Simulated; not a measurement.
# Structure of TiSi

TiSi (space group Cmmm, No. 65), with a = 5.842 Å, b = 7.213 Å and c = 2.682 Å. This is the relaxed structure, by PBEsol.

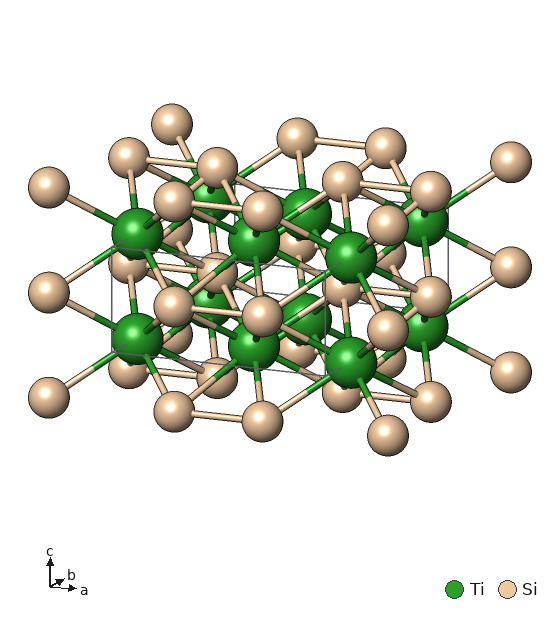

The frame is the conventional cell. Atoms beyond the cell are drawn where they complete the neighbours of those inside.

**How many Si atoms surround each Ti, and how far away?** Eight Si, 2.66–2.76 Å away.

**And seen from Si: to which atoms is it bound?** To one Si and eight Ti.

This arrangement was built for the calculation; it isn't taken from a measured crystal.

Measured cost: 50 s on 4 threads of Arm Neoverse V2, shared host (cell relaxation, PBEsol, TiSi, 4 atoms, k-mesh 12×8×8, cutoff 420 eV).
